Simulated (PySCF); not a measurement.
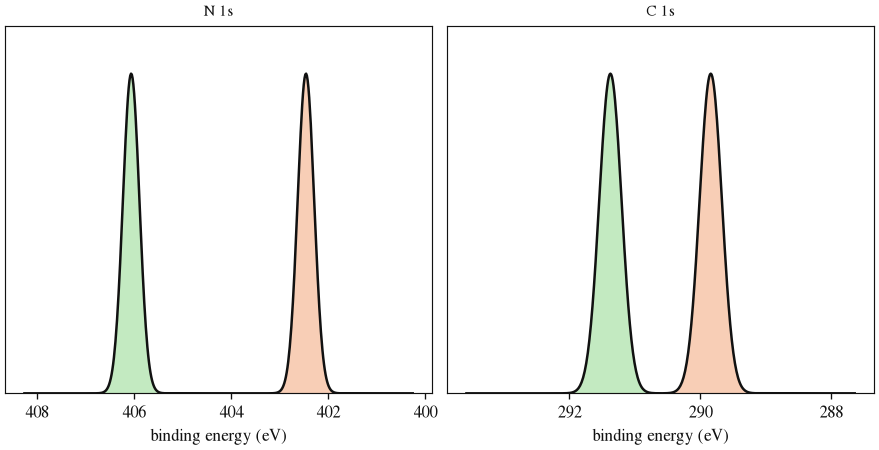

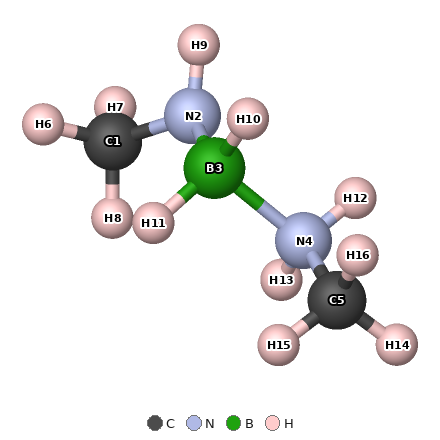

Simulated XPS of C₂H₁₁BN₂, SMILES CN[BH2-][NH2+]C. Vertical core-electron binding energies by ΔSCF (PBE, pcX-2 on the ionised atom, pcseg-1 elsewhere, spin-free X2C; PySCF, at a PBE0-D3(BJ)/def2-SVP geometry (no frequency check)), gas phase, against the vacuum level. One atom of each kind was ionised; within a panel, areas follow the number of like atoms, each panel is scaled alone, Gaussians of 0.4 eV full width. Only the regions named are shown.

Question: Which atoms give which peak?

Answer:
```tsv
level	atoms	binding energy (eV)
N 1s	N4	406.1
N 1s	N2	402.5
C 1s	C5	291.4
C 1s	C1	289.8
```

Question: How large is the chemical shift across the N 1s region?

Answer: 3.6 eV, from N2 at 402.5 eV to N4 at 406.1 eV.

Note: one conformer of a flexible molecule.

Time and hardware: the PySCF run behind this (16 atoms in its input) took 23 s of wall time on one thread of Arm Neoverse V1, with a peak memory of 0.55 GiB. The host was shared, so the time is rough.
